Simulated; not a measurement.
# TiBe2H6: one candidate of a structure search

The task: take a trial cell of TiBe2H6 to zero force and stress.

Method: DFT PBE, scalar-relativistic, plane waves, PAW.

### 1 The structure to begin with

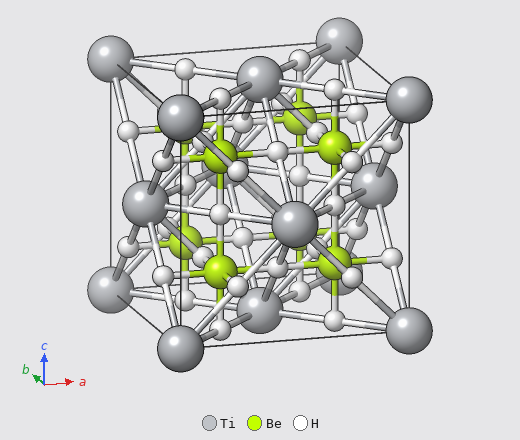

The starting structure, seen slightly off an axis (titanium light grey, beryllium green, hydrogen white). Atoms on the faces are drawn again on the opposite ones. The cell drawn here is the conventional one.

Structure file:

```
Ti Be H
1.0
     0.00000    3.21993    3.21993
     3.21993    0.00000    3.21993
     3.21993    3.21993    0.00000
Ti Be H
1 2 6
Direct
  0.00000 0.00000 0.00000
  0.75000 0.75000 0.75000
  0.25000 0.25000 0.25000
  0.50000 0.00000 0.00000
  0.00000 0.50000 0.50000
  0.00000 0.50000 0.00000
  0.50000 0.00000 0.50000
  0.00000 0.00000 0.50000
  0.50000 0.50000 0.00000
```

Recipe of the guess: ordered vacancies on the A sites of perovskite (Fm-3m, No. 225). Its size is a rough estimate.

### 2 Probe: one point on a coarse mesh

input.yaml reads:

```yaml
crystal:
  lattice:
    - [0.0, 3.21992963, 3.21992963]
    - [3.21992963, 0.0, 3.21992963]
    - [3.21992963, 3.21992963, 0.0]
  atoms:
    - { symbol: Ti, position: [0.0, 0.0, 0.0] }
    - { symbol: Be, position: [0.75, 0.75, 0.75] }
    - { symbol: Be, position: [0.25, 0.25, 0.25] }
    - { symbol: H, position: [0.5, 0.0, 0.0] }
    - { symbol: H, position: [0.0, 0.5, 0.5] }
    - { symbol: H, position: [0.0, 0.5, 0.0] }
    - { symbol: H, position: [0.5, 0.0, 0.5] }
    - { symbol: H, position: [0.0, 0.0, 0.5] }
    - { symbol: H, position: [0.5, 0.5, 0.0] }
basis:
  ecutwfc: 420
kpoints:
  mp_grid: { grid: [6, 6, 6] }
hamiltonian:
  xc: pbe
scf:
  occupations: { method: gaussian, width: 0.1 }
  lower_state_search: "off"
output:
  forces: true
  stress: true
  eigenvalues: true
```

Command:

```
$ dft run input.yaml --threads 1 --pin off --max-ram 2048MiB --backend cpu --events-out ev --progress --plain --runs-dir out
```

The program printed, cut to the lines that bear on the results:

```text
Warning: RAYON_NUM_THREADS=1 ignored (pool sized by the plan → 1); use --threads N
[...]
Pseudopotentials: kind: paw
Pseudopotential: Ti, paw, valence charge 12, recommended cutoff 420 eV (normal), Ti.paw
Pseudopotential: Be, paw, valence charge 2, recommended cutoff 420 eV (normal), Be.paw
Pseudopotential: H, paw, valence charge 1, recommended cutoff 420 eV (normal), H.paw
Functional definition: PBE
[...]
Crystal: 9 atoms, lattice volume = 66.768 Å³
Basis set: ecut = 420 eV, 1291 PW (Γ), exchange–correlation on 64×64×64 points (8 copies of the dense FFT grid, shifted against one another)
Bands: 20, of which v1, the nominal top of the filled ones, is band 11 counted from 1 (10 counted from 0)
Symmetry: 48 space group operations
Space group: Fm-3m (ITA 225), of the structure as read, at distance tolerance 4.1e-5 Å
k-points: 16 of 216
[...]
SCF iter   1: F=—  HF=-2779.521910 eV  |F-HF|=—  |Δ(HF+E_count)|=         —  Δρ=1.66e-2  dr2=5.56e-2  ethr=1.77e-3  ⟨swp⟩=5.8  Hψ=1681  notcnv=0
[...]
SCF iter   7: F=-2779.535508 eV  HF=-2779.535508 eV  |F-HF|=3.04e-9  |Δ(HF+E_count)|=   7.85e-9  Δρ=2.91e-6  dr2=6.62e-9  ethr=4.55e-10  ⟨swp⟩=8.2  Hψ=1211  notcnv=0
[...]
SCF converged after 7 iterations
Free energy (F): -2779.535508 eV
[...]
E sigma→0 (E₀):  -2779.521539 eV
Entropy (-TS):   -0.027938 eV (-3.104 meV/atom)
Fermi energy:    6.083606 eV
[...]
--- Forces (eV/Å), atoms counted from 1 ---
  atom   1  Ti    -0.00000000     0.00000000     0.00000000
  atom   2  Be     0.00000000     0.00000000     0.00000000
  atom   3  Be     0.00000000    -0.00000000     0.00000000
  atom   4  H      0.00000000    -0.00000000     0.00000000
  atom   5  H      0.00000000    -0.00000000    -0.00000000
  atom   6  H      0.00000000    -0.00000000    -0.00000000
  atom   7  H      0.00000000     0.00000000    -0.00000000
  atom   8  H      0.00000000    -0.00000000    -0.00000000
[...]
--- Stress (GPa, compression-positive) ---
       -9.287138       0.000000      -0.000000
        0.000000      -9.287138       0.000000
       -0.000000       0.000000      -9.287138
  P = ⅓ Tr σ = -9.2871 GPa (-92.871 kbar)
--- Band table (eV; the first three rows and the last of 16) ---
  k-point 0: bands = ["-51.6694", "-27.9398", "-27.9398", "-27.9398", "-5.1190", "-0.1141", "-0.1141", "-0.1141", "3.5333", "3.5333", "6.5693", "8.2586", "8.2586", "8.2586", "8.6058", "8.6058", "8.6058", "8.6602", "8.6602", "10.1217"]
[...]
```

Wall time 1.8 s (1 thread of Arm Neoverse V1, shared host); peak memory 0.32 GiB.

The probe gives pressure -9.3 GPa, largest force 0.00 eV/Å, gap on this mesh none (metal). A guess like this is first relaxed loosely on the coarse mesh.

### 3 Rough relaxation on the coarse mesh

input.yaml: that of step 2 with these lines changed.

```diff
@@ -28 +28,6 @@
   eigenvalues: true
+relax:
+  adjacent_minimum: "off"
+  f_tol: 0.04
+  max_steps: 70
+  cell: { stress_tol: 0.4 }
```

Command:

```
$ dft run input.yaml --threads 1 --pin off --max-ram 2048MiB --backend cpu --events-out ev --progress --plain --runs-dir out
```

The program printed:

```text
Warning: RAYON_NUM_THREADS=1 ignored (pool sized by the plan → 1); use --threads N
Engine: dft, aarch64-unknown-linux-gnu
[... 5 set-up lines as earlier in the session ...]
  parameter kappa = 0.804
  parameter beta = 0.06672455060314922
  exchange = pbe_x(kappa = kappa, mu = beta*pi^2/3)
  correlation = pbe_c(beta = beta)
Crystal: 9 atoms, lattice volume = 66.768 Å³
Basis set: ecut = 420 eV, 1291 PW (Γ), exchange–correlation on 64×64×64 points (8 copies of the dense FFT grid, shifted against one another)
Bands: 20, of which v1, the nominal top of the filled ones, is band 11 counted from 1 (10 counted from 0)
[... 2 set-up lines as earlier in the session ...]
k-points: 16 of 216
Non-local potential: Ti, projectors of the file, l = 0: 3, l = 1: 2, l = 2: 3, l = 3: 1
Non-local potential: Be, projectors of the file, l = 0: 2, l = 1: 2, l = 2: 1
Non-local potential: H, projectors of the file, l = 0: 2, l = 1: 1
PAW form: soft (Blöchl's): semilocal exchange-correlation on the pseudo side does not see the compensation charge
PAW one-centre angular grid: Ti, 590 points (default); XC on 64 Gauss nodes
PAW one-centre angular grid: Be, 110 points (default); XC on 64 Gauss nodes
PAW one-centre angular grid: H, 110 points (default); XC on 64 Gauss nodes
Initial density: superposition of atomic densities (neutral atoms: chi_scale 0, normalization atom), corrected by the library's trained network
Initial wavefunctions: pseudopotential atomic-orbital guess
Functional: x = pbe(κ = 0.804, μ = 0.2195149727645171), c = pbe(β = 0.06672455060314922)
SCF iter   1: F=—  HF=-2779.521910 eV  |F-HF|=—  |Δ(HF+E_count)|=         —  Δρ=1.66e-2  dr2=5.56e-2  ethr=1.77e-3  ⟨swp⟩=5.8  Hψ=1681  notcnv=0
preconditioner: auto → LDOS  [metal: Δε(μ)=0.071 eV  Ē_g=8.419 eV  σ=0.100 eV  W_gap=0.36  n_scr=14 (ndim 8)  ℏωp=17.0 eV  f_vac=0.027  D(μ)=6.92/eV (n_scr^D=88)  β→1.0]
SCF iter   2: F=—  HF=-2779.534788 eV  |F-HF|=—  |Δ(HF+E_count)|=   1.29e-2  Δρ=1.94e-3  dr2=1.56e-3  ethr=2.53e-4  ⟨swp⟩=1.9  Hψ=504  notcnv=0  defer=13
SCF iter   3: F=—  HF=-2779.535440 eV  |F-HF|=—  |Δ(HF+E_count)|=   6.51e-4  Δρ=4.10e-4  dr2=1.55e-4  ethr=7.10e-6  ⟨swp⟩=2.4  Hψ=439  notcnv=0  defer=13
SCF iter   4: F=—  HF=-2779.535485 eV  |F-HF|=—  |Δ(HF+E_count)|=   4.52e-5  Δρ=9.34e-5  dr2=9.05e-6  ethr=7.03e-7  ⟨swp⟩=2.6  Hψ=410  notcnv=0  defer=13
SCF iter   5: F=—  HF=-2779.535508 eV  |F-HF|=—  |Δ(HF+E_count)|=   2.36e-5  Δρ=5.28e-5  dr2=2.40e-6  ethr=4.11e-8  ⟨swp⟩=2.2  Hψ=394  notcnv=0  defer=13
SCF iter   6: F=—  HF=-2779.535508 eV  |F-HF|=—  |Δ(HF+E_count)|=   3.58e-7  Δρ=1.34e-5  dr2=2.11e-7  ethr=1.09e-8  ⟨swp⟩=1.9  Hψ=342  notcnv=0  defer=13
SCF iter   7: F=-2779.535508 eV  HF=-2779.535508 eV  |F-HF|=3.05e-9  |Δ(HF+E_count)|=   7.88e-9  Δρ=2.91e-6  dr2=6.62e-9  ethr=4.55e-10  ⟨swp⟩=8.2  Hψ=1212  notcnv=0
SCF 1 converged in 7 iterations: F = -2779.535508 eV  dr2 = 6.62e-9
relax step   1: F+E_penalty+E_count = -2779.53550805 eV  Δ(F+E_penalty+E_count) = +0.000e0 eV  max|allowed force component| = 2.262e-17 eV/Å  Δτ_max = 0.0000 Å  P = -9.287 GPa  Ω = 66.768 Å³  (7 SCF iters, dr2 threshold 1.00e-7 eV, accepted)
Crystal: 9 atoms, lattice volume = 59.332 Å³
Basis set: ecut = 420 eV, 1211 PW (Γ), exchange–correlation on 64×64×64 points (8 copies of the dense FFT grid, shifted against one another)
Initial density: handed on by an earlier stage of this run
Initial wavefunctions: those handed on with the density
iter 1 solved again at ethr=5.13e-4 eV; its pass at ethr=3.10e-3 eV (dr2=1.13e-1 eV) is discarded
SCF iter   1: F=—  HF=-2779.810195 eV  |F-HF|=—  |Δ(HF+E_count)|=         —  Δρ=1.23e-2  dr2=1.14e-1  ethr=5.13e-4  ⟨swp⟩=1.3  Hψ=1793  notcnv=0
preconditioner: auto → Kerker (q_TF=auto, 2.312 Å⁻¹)  [metal: Δε(μ)=0.051 eV  Ē_g=9.247 eV  σ=0.100 eV  W_gap=0.26  n_scr=14 (ndim 8)  ℏωp=18.0 eV  f_vac=0.005  D(μ)=4.81/eV (n_scr^D=58)]
SCF iter   2: F=—  HF=-2779.793562 eV  |F-HF|=—  |Δ(HF+E_count)|=   1.66e-2  Δρ=7.39e-3  dr2=4.47e-2  ethr=5.13e-4  ⟨swp⟩=1.0  Hψ=320  notcnv=0
SCF iter   3: F=—  HF=-2779.785804 eV  |F-HF|=—  |Δ(HF+E_count)|=   7.76e-3  Δρ=1.55e-3  dr2=3.42e-3  ethr=2.03e-4  ⟨swp⟩=1.0  Hψ=320  notcnv=0
SCF iter   4: F=—  HF=-2779.787780 eV  |F-HF|=—  |Δ(HF+E_count)|=   1.98e-3  Δρ=5.55e-4  dr2=4.08e-4  ethr=1.55e-5  ⟨swp⟩=2.2  Hψ=417  notcnv=0
SCF iter   5: F=—  HF=-2779.788286 eV  |F-HF|=—  |Δ(HF+E_count)|=   5.06e-4  Δρ=1.13e-4  dr2=6.56e-6  ethr=1.86e-6  ⟨swp⟩=2.3  Hψ=436  notcnv=0
SCF iter   6: F=-2779.788315 eV  HF=-2779.788313 eV  |F-HF|=1.36e-6  |Δ(HF+E_count)|=   2.70e-5  Δρ=2.13e-5  dr2=3.52e-7  ethr=4.09e-9  ⟨swp⟩=7.4  Hψ=1494  notcnv=0
SCF 2 converged in 6 iterations: F = -2779.788315 eV  dr2 = 3.52e-7
relax step   2: F+E_penalty+E_count = -2779.78831455 eV  Δ(F+E_penalty+E_count) = -2.528e-1 eV  max|allowed force component| = 1.290e-16 eV/Å  Δτ_max = 0.0000 Å  P = -0.378 GPa  Ω = 59.332 Å³  energy of the carried Pulay correction = +9.626e-3 eV  (6 SCF iters, dr2 threshold 9.00e-7 eV, accepted)
Basis set: ecut = 420 eV, 1211 PW (Γ), exchange–correlation on 60×60×60 points (8 copies of the dense FFT grid, shifted against one another)
Initial wavefunctions: pseudopotential atomic-orbital guess (no wavefunctions were taken with the density)
iter 1 solved again at ethr=2.69e-6 eV; its pass at ethr=3.10e-3 eV (dr2=5.91e-4 eV) is discarded
SCF iter   1: F=—  HF=-2779.780696 eV  |F-HF|=—  |Δ(HF+E_count)|=         —  Δρ=3.68e-4  dr2=9.58e-6  ethr=2.69e-6  ⟨swp⟩=2.1  Hψ=2252  notcnv=0
preconditioner: auto → LDOS  [metal: Δε(μ)=0.075 eV  Ē_g=9.195 eV  σ=0.100 eV  W_gap=0.38  n_scr=14 (ndim 8)  ℏωp=18.0 eV  f_vac=0.023  D(μ)=5.53/eV (n_scr^D=64)  β→1.0]
SCF iter   2: F=—  HF=-2779.780703 eV  |F-HF|=—  |Δ(HF+E_count)|=   7.23e-6  Δρ=2.55e-5  dr2=1.71e-7  ethr=4.35e-8  ⟨swp⟩=2.1  Hψ=462  notcnv=0
SCF iter   3: F=—  HF=-2779.780703 eV  |F-HF|=—  |Δ(HF+E_count)|=   2.46e-7  Δρ=1.03e-5  dr2=7.45e-8  ethr=2.62e-11  ⟨swp⟩=6.6  Hψ=1542  notcnv=0
SCF iter   4: F=—  HF=-2779.780703 eV  |F-HF|=—  |Δ(HF+E_count)|=  4.62e-10  Δρ=5.98e-6  dr2=2.79e-8  ethr=3.39e-10  ⟨swp⟩=1.2  Hψ=331  notcnv=0
SCF iter   5: F=—  HF=-2779.780703 eV  |F-HF|=—  |Δ(HF+E_count)|=   2.14e-9  Δρ=3.30e-6  dr2=7.10e-9  ethr=1.27e-10  ⟨swp⟩=1.0  Hψ=320  notcnv=0
SCF iter   6: F=-2779.780703 eV  HF=-2779.780703 eV  |F-HF|=5.41e-11  |Δ(HF+E_count)|=   1.47e-9  Δρ=4.33e-7  dr2=1.34e-10  ethr=2.62e-11  ⟨swp⟩=4.0  Hψ=846  notcnv=0
SCF 3 converged in 6 iterations: F = -2779.780703 eV  dr2 = 1.34e-10
relax step   3: F+E_penalty+E_count = -2779.78070306 eV  Δ(F+E_penalty+E_count) = +7.611e-3 eV  max|allowed force component| = 1.377e-16 eV/Å  Δτ_max = 0.0000 Å  P = -0.460 GPa  Ω = 59.332 Å³  stress off target by 4.60e-1 GPa  SCF on the basis re-selected at this cell (its energy is not comparable with the rows above)  (6 SCF iters)
basis re-selected at this cell: Δ(F+E_penalty+E_count) = +7.611e-3 eV, ΔP = -0.082 GPa vs the last step (what re-selecting the basis moved, of the pressure what is left beyond the Pulay correction that the steps carried, after the strain that the cell walked since its last selection, with what the two solves' SCF thresholds leave and, on support functions, any second-order correction that the steps lacked; it is no measure of the basis error at this ecutwfc). The dense FFT grid was sized anew with the basis: this SCF ran on 30×30×30 points, the steps before it on 32×32×32, so part of this shift can come from that change (see relax.cell in the input reference). This SCF's stress stands 4.60e-1 GPa from its target on what of the cell is left free (relax.cell.stress_tol is 4.00e-1 GPa) and its largest allowed force component is 1.38e-16 eV/Å (relax.f_tol is 4.00e-2 eV/Å): not within both, so this SCF does not close the relaxation
Crystal: 9 atoms, lattice volume = 58.993 Å³
Basis set: ecut = 420 eV, 1139 PW (Γ), exchange–correlation on 60×60×60 points (8 copies of the dense FFT grid, shifted against one another)
iter 1 solved again at ethr=1.33e-6 eV; its pass at ethr=3.10e-3 eV (dr2=2.92e-4 eV) is discarded
SCF iter   1: F=—  HF=-2779.781716 eV  |F-HF|=—  |Δ(HF+E_count)|=         —  Δρ=6.40e-4  dr2=3.06e-4  ethr=1.33e-6  ⟨swp⟩=2.0  Hψ=1583  notcnv=0
preconditioner: auto → LDOS  [metal: Δε(μ)=0.074 eV  Ē_g=9.236 eV  σ=0.100 eV  W_gap=0.38  n_scr=14 (ndim 8)  ℏωp=18.1 eV  f_vac=0.021  D(μ)=5.50/eV (n_scr^D=64)  β→1.0]
SCF iter   2: F=—  HF=-2779.781614 eV  |F-HF|=—  |Δ(HF+E_count)|=   1.02e-4  Δρ=1.58e-4  dr2=1.25e-5  ethr=1.33e-6  ⟨swp⟩=1.0  Hψ=320  notcnv=0
SCF iter   3: F=—  HF=-2779.781622 eV  |F-HF|=—  |Δ(HF+E_count)|=   8.46e-6  Δρ=4.64e-5  dr2=2.06e-6  ethr=2.41e-9  ⟨swp⟩=6.6  Hψ=1415  notcnv=0
SCF iter   4: F=-2779.781623 eV  HF=-2779.781623 eV  |F-HF|=3.14e-8  |Δ(HF+E_count)|=   4.68e-7  Δρ=8.17e-6  dr2=5.12e-8  ethr=2.41e-9  ⟨swp⟩=5.6  Hψ=1303  notcnv=0
SCF 4 converged in 4 iterations: F = -2779.781623 eV  dr2 = 5.12e-8
relax step   4: F+E_penalty+E_count = -2779.78162289 eV  Δ(F+E_penalty+E_count) = -9.198e-4 eV  max|allowed force component| = 1.300e-16 eV/Å  Δτ_max = 0.0000 Å  P = +0.075 GPa  Ω = 58.993 Å³  energy of the carried Pulay correction = +5.099e-4 eV  (4 SCF iters, dr2 threshold 5.29e-7 eV, accepted)
iter 1 solved again at ethr=2.42e-6 eV; its pass at ethr=3.10e-3 eV (dr2=5.32e-4 eV) is discarded
SCF iter   1: F=—  HF=-2779.781083 eV  |F-HF|=—  |Δ(HF+E_count)|=         —  Δρ=2.46e-5  dr2=6.32e-8  ethr=2.42e-6  ⟨swp⟩=2.2  Hψ=2252  notcnv=0
eigensolver tolerance schedule: the retry pair's looser diagonalisation over-reported the residual by 8417.41 of it (diagonalisation noise at an unbounded share of the residual, at the tolerance the schedule requests for it); recorded, not acted on — ethr = c·dr2/N_el stays at c = 1.0e-1
preconditioner: auto → LDOS  [metal: Δε(μ)=0.075 eV  Ē_g=9.233 eV  σ=0.100 eV  W_gap=0.38  n_scr=14 (ndim 8)  ℏωp=18.1 eV  f_vac=0.022  D(μ)=5.53/eV (n_scr^D=64)  β→1.0]
SCF iter   2: F=—  HF=-2779.781041 eV  |F-HF|=—  |Δ(HF+E_count)|=   4.20e-5  Δρ=4.87e-6  dr2=1.47e-8  ethr=2.87e-10  ⟨swp⟩=2.9  Hψ=571  notcnv=0
SCF iter   3: F=-2779.781041 eV  HF=-2779.781041 eV  |F-HF|=7.53e-10  |Δ(HF+E_count)|=   1.33e-9  Δρ=1.32e-6  dr2=1.50e-9  ethr=2.62e-11  ⟨swp⟩=5.3  Hψ=1181  notcnv=0
SCF 5 converged in 3 iterations: F = -2779.781041 eV  dr2 = 1.50e-9
relax step   5: F+E_penalty+E_count = -2779.78104138 eV  Δ(F+E_penalty+E_count) = +5.815e-4 eV  max|allowed force component| = 1.429e-16 eV/Å  Δτ_max = 0.0000 Å  P = +0.072 GPa  Ω = 58.993 Å³  stress off target by 7.24e-2 GPa  SCF on the basis re-selected at this cell (its energy is not comparable with the rows above)  (3 SCF iters)
basis re-selected at this cell: Δ(F+E_penalty+E_count) = +5.815e-4 eV, ΔP = -0.003 GPa vs the last step (what re-selecting the basis moved, of the pressure what is left beyond the Pulay correction that the steps carried, after the strain that the cell walked since its last selection, with what the two solves' SCF thresholds leave and, on support functions, any second-order correction that the steps lacked; it is no measure of the basis error at this ecutwfc). This SCF's stress stands 7.24e-2 GPa from its target on what of the cell is left free (relax.cell.stress_tol is 4.00e-1 GPa) and its largest allowed force component is 1.43e-16 eV/Å (relax.f_tol is 4.00e-2 eV/Å): within both
SCF converged after 3 iterations
Free energy (F): -2779.781041 eV
Harris-Foulkes:  -2779.781041 eV  (|F-HF|=7.53e-10)
Internal energy: -2779.753380 eV  (E = F + TS)
E sigma→0 (E₀):  -2779.767211 eV
Entropy (-TS):   -0.027661 eV (-3.073 meV/atom)
Fermi energy:    7.320883 eV
--- Per-component energies (eV) ---
  E_band       = -238.740350
  E_kinetic    = 399.456625
  E_local      = -1294.152888  (includes V_loc(G=0)·N_el)
  E_nonlocal   = 27.544170
  E_hartree    = 520.978338
  E_xc         = -192.170912
  E_vxc        = -234.980717  (∫ρ·V_xc dr)
  E_paw        = -1170.520933  (= ΣΔE_a)
  E_vpaw       = -178.558052  (= ΣTr[D̂ρ^β])
  E_aug_tail   = -0.007535  (compensation charges beyond the density's cutoff)
  E_ewald      = -1070.880246
  E_smearing   = -0.027661  (= −TS)
  E_closure    = -0.000000  (closes the sum)
  Σ components = -2779.781041   (vs F -2779.781041, Δ=0.00e0)
--- Forces (eV/Å), atoms counted from 1 ---
  atom   1  Ti    -0.00000000    -0.00000000     0.00000000
  atom   2  Be    -0.00000000    -0.00000000    -0.00000000
  atom   3  Be     0.00000000     0.00000000     0.00000000
  atom   4  H      0.00000000     0.00000000    -0.00000000
  atom   5  H      0.00000000    -0.00000000    -0.00000000
  atom   6  H      0.00000000    -0.00000000     0.00000000
  atom   7  H      0.00000000    -0.00000000    -0.00000000
  atom   8  H      0.00000000    -0.00000000    -0.00000000
  atom   9  H      0.00000000    -0.00000000     0.00000000
  max |Σ_I F_I| component: 4.63e-17 eV/Å
--- Stress (GPa, compression-positive) ---
        0.072367       0.000000      -0.000000
        0.000000       0.072367      -0.000000
        0.000000      -0.000000       0.072367
  P = ⅓ Tr σ = 0.0724 GPa (0.724 kbar)
--- Band table (eV; the first three rows and the last of 16) ---
  k-point 0: bands = ["-50.2610", "-26.5582", "-26.5582", "-26.5582", "-4.7820", "0.5247", "0.5247", "0.5247", "4.5111", "4.5111", "8.1747", "9.9321", "9.9321", "9.9321", "10.0179", "10.0179", "10.0179", "10.3828", "10.3828", "11.4464"]
  k-point 1: bands = ["-50.2608", "-26.5625", "-26.5591", "-26.5591", "-4.5042", "0.0356", "0.7104", "0.7104", "4.0743", "4.0743", "8.2520", "8.6965", "8.7720", "8.7720", "10.0241", "10.0241", "10.5173", "11.8194", "11.8194", "12.2419"]
  k-point 2: bands = ["-50.2605", "-26.5711", "-26.5608", "-26.5608", "-3.7127", "-1.1211", "1.2159", "1.2159", "3.2059", "3.2059", "6.9372", "7.7805", "7.7805", "9.2180", "10.0273", "10.0273", "11.0000", "13.2905", "13.9336", "13.9336"]
  k-point 15: bands = ["-50.2601", "-26.5726", "-26.5681", "-26.5659", "-1.7981", "-1.0488", "-0.7069", "0.0310", "2.1109", "4.3590", "6.8837", "7.4035", "7.7423", "8.5290", "9.6398", "11.9783", "12.1787", "13.5083", "13.5512", "13.7088"]
--- Relaxed structure (3 steps of the walk, 3 accepted, 2 SCFs on fresh bases) ---
  F+E_penalty+E_count = -2779.78104138 eV   max|allowed force component| = 1.429e-16 eV/Å   (the final SCF, on the basis selected at the relaxed cell)
  cell:  # Å, volume = 58.9926 Å³
    - [5.095372032895593e-35, 3.0897440053077956, 3.0897440053077956]
    - [3.0897440053077956, 8.152595252632945e-34, 3.0897440053077956]
    - [3.0897440053077956, 3.0897440053077956, 8.407363854277724e-34]
  atoms:
    - { symbol: Ti, position: [-1.9483935042255843e-33, 2.2061458110613878e-33, 3.1180675839589975e-34] }
    - { symbol: Be, position: [0.75, 0.75, 0.75] }
    - { symbol: Be, position: [0.25, 0.25, 0.25] }
    - { symbol: H, position: [0.5, 0.0, 0.0] }
    - { symbol: H, position: [0.0, 0.5, 0.5] }
    - { symbol: H, position: [0.0, 0.5, 0.0] }
    - { symbol: H, position: [0.5, 0.0, 0.5] }
    - { symbol: H, position: [-1.6174060060737897e-34, -1.6174060060737897e-34, 0.5] }
    - { symbol: H, position: [0.5, 0.5, 0.0] }
```

Run time: 8.5 s. Hardware: 1 thread of Arm Neoverse V1, shared host; peak memory 0.33 GiB.

The steps of the relaxation:

| step | energy from step 1 (eV/cell) | largest force component (eV/Å) | pressure (GPa) | volume (Å³) |
| --- | --- | --- | --- | --- |
| 1 | 0.0000 | 0.0000 | -9.29 | 66.77 |
| 2 | -0.2528 | 0.0000 | -0.38 | 59.33 |
| 3 | -0.2452 | 0.0000 | -0.46 | 59.33 |
| 4 | -0.2461 | 0.0000 | 0.08 | 58.99 |
| 5 | -0.2455 | 0.0000 | 0.07 | 58.99 |

Step 1 is the start. Steps 3, 5 each repeat the geometry before them on a plane-wave basis chosen anew, so the energy can jump there without any move.

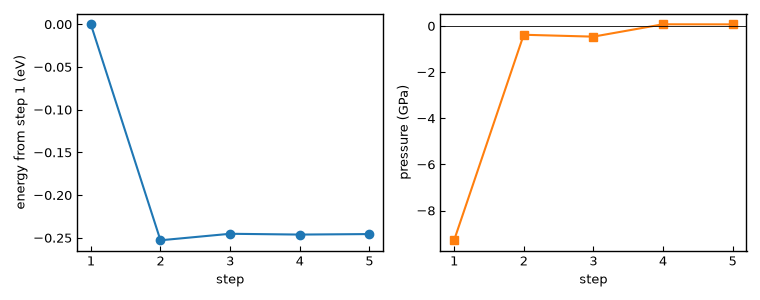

Energy and pressure along the relaxation.

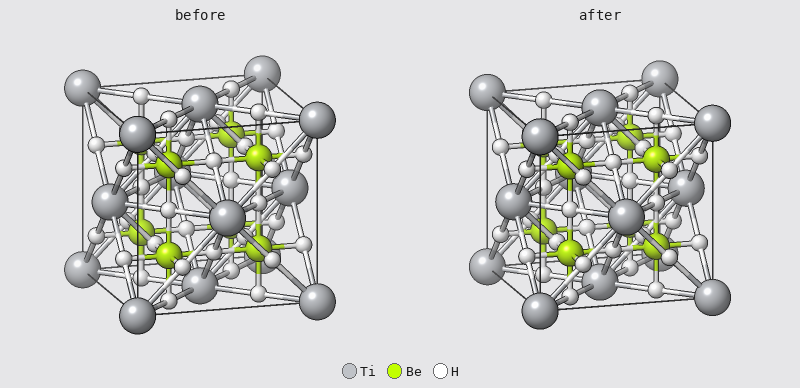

Before and after, at one scale.

Lengths and angles in the start's conventional setting:

|  | before | after | change |
| --- | --- | --- | --- |
| a (Å) | 6.440 | 6.179 | -4.0 % |
| b (Å) | 6.440 | 6.179 | -4.0 % |
| c (Å) | 6.440 | 6.179 | -4.0 % |
| volume (Å³/atom) | 7.42 | 6.55 | -11.6 % |
| shortest distance (Å) | 1.610 | 1.545 | -4.0 % |
| space group (0.01 Å) | Fm-3m | Fm-3m | same |

The run keeps the 48 symmetry operations of the start, so it could not have lowered the symmetry.

(Continued in part 2 of 2.)
